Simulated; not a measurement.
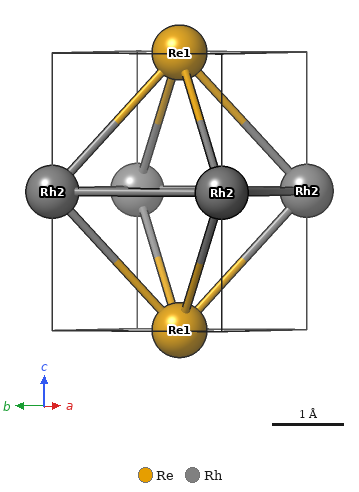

The input geometry (ball-and-stick view of the cell of the calculation, seen at an oblique angle; atoms are numbered from 1 in the order of the input). Near neighbours in the crystal (not all of them lie inside the picture): Re has 4 Re at 2.70 Å and 8 Rh at 2.75 Å; Rh has 8 Re at 2.75 Å and 4 Rh at 2.70 Å.

## Run report: ReRh, single-point calculation

- system: ReRh (P4/mmm, 2 atoms in the cell)
- method: DFT PBE, scalar-relativistic, plane waves, PAW, no spin polarisation

The structure was made by swapping elements on the sites of another compound; it need not be a known phase. It belongs to a series of runs on one base structure; here: the structure that the rattled caesium chloride type (Pm-3m, No. 221) fell into. Figures and captions count atoms from 1; the log counts them from 0 in places.

## Output
```
Engine: dft, aarch64-unknown-linux-gnu
Pseudopotentials: kind: paw
Pseudopotential: Re, paw, valence charge 15, recommended cutoff 420 eV (normal), Re.paw
Pseudopotential: Rh, paw, valence charge 17, recommended cutoff 420 eV (normal), Rh.paw
Functional definition: PBE
  parameter kappa = 0.804
  parameter beta = 0.06672455060314922
  exchange = pbe_x(kappa = kappa, mu = beta*pi^2/3)
  correlation = pbe_c(beta = beta)
Crystal: 2 atoms, lattice volume = 28.726 Å³
Basis set: ecut = 420 eV, 553 PW (Γ), exchange–correlation on 40×40×54 points (8 copies of the dense FFT grid, shifted against one another)
Bands: 20, of which v1, the nominal top of the filled ones, is band 16 counted from 1 (15 counted from 0)
Symmetry: 16 space group operations
Space group: P4/mmm (ITA 123), of the structure as read, at distance tolerance 3.1e-5 Å
k-points: 30 of 144
Non-local potential: Re, projectors of the file, l = 0: 3, l = 1: 2, l = 2: 2, l = 3: 1
Non-local potential: Rh, projectors of the file, l = 0: 3, l = 1: 2, l = 2: 2, l = 3: 1
PAW form: soft (Blöchl's): semilocal exchange-correlation on the pseudo side does not see the compensation charge
PAW one-centre angular grid: Re, 590 points (default); XC on 64 Gauss nodes
PAW one-centre angular grid: Rh, 590 points (default); XC on 64 Gauss nodes
Initial density: superposition of atomic densities (neutral atoms: chi_scale 0, normalization atom), corrected by the library's trained network
Initial wavefunctions: pseudopotential atomic-orbital guess
Functional: x = pbe(κ = 0.804, μ = 0.2195149727645171), c = pbe(β = 0.06672455060314922)
SCF iter   1: F=—  HF=-17271.108163 eV  |F-HF|=—  |Δ(HF+E_count)|=         —  Δρ=1.30e-2  dr2=9.14e-2  ethr=1.77e-3  ⟨swp⟩=4.9  Hψ=2531  notcnv=0
preconditioner: auto → none  [metal: Δε(μ)=0.036 eV  Ē_g=6.200 eV  σ=0.100 eV  W_gap=0.20  n_scr=6 (ndim 8)  ℏωp=27.7 eV  f_vac=0.000  D(μ)=2.80/eV (n_scr^D=36)  sad-step TF]
SCF iter   2: F=—  HF=-17271.105968 eV  |F-HF|=—  |Δ(HF+E_count)|=   2.20e-3  Δρ=9.93e-3  dr2=6.16e-2  ethr=2.85e-4  ⟨swp⟩=1.0  Hψ=840  notcnv=0
SCF iter   3: F=—  HF=-17271.099556 eV  |F-HF|=—  |Δ(HF+E_count)|=   6.41e-3  Δρ=2.01e-3  dr2=1.29e-3  ethr=1.93e-4  ⟨swp⟩=1.0  Hψ=597  notcnv=0
SCF iter   4: F=—  HF=-17271.099323 eV  |F-HF|=—  |Δ(HF+E_count)|=   2.33e-4  Δρ=7.77e-4  dr2=1.36e-4  ethr=4.04e-6  ⟨swp⟩=2.1  Hψ=845  notcnv=0
SCF iter   5: F=—  HF=-17271.099290 eV  |F-HF|=—  |Δ(HF+E_count)|=   3.36e-5  Δρ=2.10e-4  dr2=4.47e-6  ethr=4.25e-7  ⟨swp⟩=2.3  Hψ=917  notcnv=0
SCF iter   6: F=—  HF=-17271.099312 eV  |F-HF|=—  |Δ(HF+E_count)|=   2.18e-5  Δρ=4.03e-5  dr2=1.27e-7  ethr=1.40e-8  ⟨swp⟩=2.4  Hψ=954  notcnv=0
SCF iter   7: F=-17271.099312 eV  HF=-17271.099312 eV  |F-HF|=4.00e-10  |Δ(HF+E_count)|=   1.25e-7  Δρ=5.81e-6  dr2=3.28e-9  ethr=3.13e-10  ⟨swp⟩=4.8  Hψ=2107  notcnv=0
SCF 1 converged in 7 iterations: F = -17271.099312 eV  dr2 = 3.28e-9
  greatest PAW one-centre occupation: 1.000 electrons in one spin orbital (limit 2), on the Rh atom at site 1 (counted from 0), in its partial waves of l = 0
```

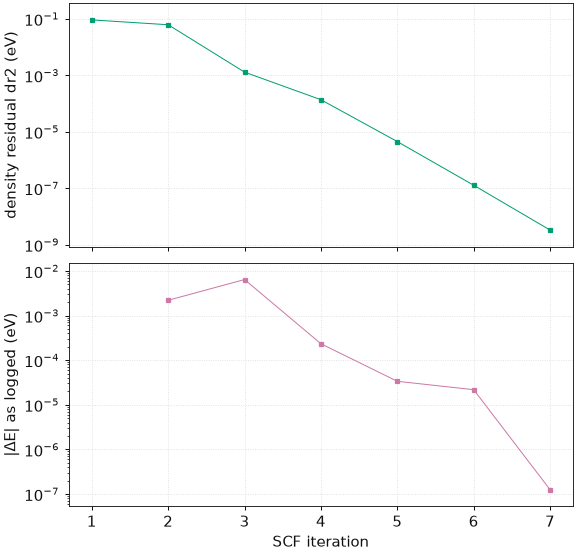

Convergence of the self-consistent field: density residual dr2 and size of the energy change against the SCF iteration. The residual falls at every step.

```
SCF converged after 7 iterations
Free energy (F): -17271.099312 eV
Harris-Foulkes:  -17271.099312 eV  (|F-HF|=4.00e-10)
Internal energy: -17271.085411 eV  (E = F + TS)
E sigma→0 (E₀):  -17271.092361 eV
Entropy (-TS):   -0.013901 eV (-6.950 meV/atom)
Fermi energy:    23.428624 eV
--- Per-component energies (eV) ---
  E_band       = -162.279780
  E_kinetic    = 1112.945724
  E_local      = -2372.899637  (includes V_loc(G=0)·N_el)
  E_nonlocal   = 402.404283
  E_hartree    = 845.808234
  E_xc         = -625.715407
  E_vxc        = -582.526946  (∫ρ·V_xc dr)
  E_paw        = -12245.473654  (= ΣΔE_a)
  E_vpaw       = -413.822519  (= ΣTr[D̂ρ^β])
  E_aug_tail   = 0.000839  (compensation charges beyond the density's cutoff)
  E_ewald      = -4388.155793
  E_smearing   = -0.013901  (= −TS)
  E_closure    = 0.000000  (closes the sum)
  Σ components = -17271.099312   (vs F -17271.099312, Δ=0.00e0)
--- Forces (eV/Å), atoms counted from 1 ---
  atom   1  Re     0.00000000     0.00000000     0.00000000
  atom   2  Rh    -0.00000000    -0.00000000     0.00000000
  max |Σ_I F_I| component: 4.79e-29 eV/Å
--- Stress (GPa, compression-positive) ---
        0.416712       0.000000       0.000000
        0.000000       0.416712       0.000000
        0.000000       0.000000      -1.082169
  P = ⅓ Tr σ = -0.0829 GPa (-0.829 kbar)
--- Band table (eV; the first three rows and the last of 30) ---
  k-point 0: bands = ["-57.0830", "-55.6170", "-23.5838", "-23.2953", "-23.2953", "-18.9362", "-18.5607", "-18.5607", "13.9746", "16.6905", "17.2396", "20.2929", "20.5694", "20.5694", "22.7149", "22.7498", "25.5633", "26.0047", "26.0047", "26.1407"]
  k-point 1: bands = ["-57.0815", "-55.6187", "-23.5705", "-23.2936", "-23.2936", "-18.9654", "-18.5638", "-18.5638", "14.7408", "17.0809", "17.5960", "19.7270", "20.9781", "20.9781", "21.9226", "22.7990", "23.4635", "24.9580", "24.9580", "26.0013"]
  k-point 2: bands = ["-57.0800", "-55.6203", "-23.5570", "-23.2919", "-23.2919", "-18.9948", "-18.5670", "-18.5670", "15.9492", "17.4208", "18.4650", "18.6606", "20.7318", "21.6310", "21.6310", "21.7888", "22.8901", "23.7864", "23.7864", "25.8556"]
  k-point 29: bands = ["-56.9801", "-55.5473", "-23.6311", "-23.6311", "-23.4772", "-19.2490", "-19.2490", "-18.8268", "17.9009", "18.1300", "19.3221", "19.3221", "19.9230", "19.9230", "21.6155", "23.5667", "24.1406", "28.0895", "32.4610", "32.4610"]
```

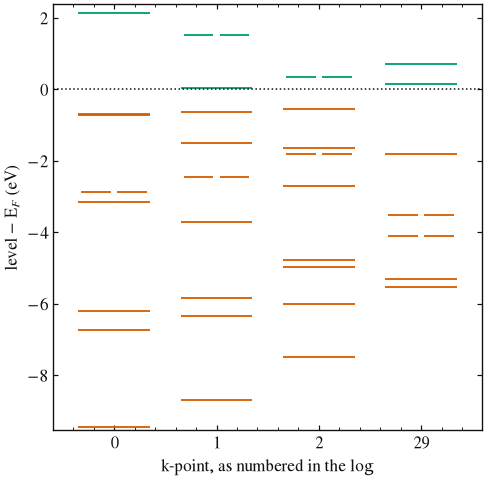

Kohn–Sham levels near the Fermi level (dotted) at the few k-points that the log prints; levels within 0.02 eV of each other stand side by side. The system is metallic on the full mesh.

The run was set up as follows.

## Input
```yaml
crystal:
  lattice:
    - [2.6965633487, 0.0, 0.0]
    - [0.0, 2.6965633487, 0.0]
    - [0.0, 0.0, 3.9504709369]
  atoms:
    - { symbol: Re, position: [0.5, 0.5, 0.0] }
    - { symbol: Rh, position: [0.0, 0.0, 0.5] }
basis:
  ecutwfc: 420
kpoints:
  mp_grid: { grid: [6, 6, 4] }
hamiltonian:
  xc: pbe
scf:
  occupations: { method: gaussian, width: 0.1 }
  lower_state_search: "off"
output:
  forces: true
  stress: true
  eigenvalues: true
```

Launched with:
```bash
dft run input.yaml --threads 1 --pin off --max-ram 2560MiB --backend cpu --events-out ev --progress --plain --runs-dir out
```

## Key numbers

```json
{"quantity": "outcome", "value": "converged"}
{"quantity": "space group (tolerance 0.01 Å)", "value": "P4/mmm (123)"}
{"quantity": "electrons treated", "value": "32"}
{"quantity": "free energy", "value": "−17271.0993 eV"}
{"quantity": "Fermi energy", "value": "23.429 eV"}
{"quantity": "gap on the k-point mesh", "value": "none (metallic)"}
{"quantity": "pressure", "value": "−0.08 GPa"}
{"quantity": "largest force (length of the vector)", "value": "under 0.001 eV/Å"}
{"quantity": "hardware", "value": "1 thread of Arm Neoverse V1, 24 GiB of memory available, shared host"}
{"quantity": "wall time", "value": "1.2 s"}
{"quantity": "peak memory", "value": "0.28 GiB"}
```

## Notes

Spin–orbit coupling is left out, which matters for Re.
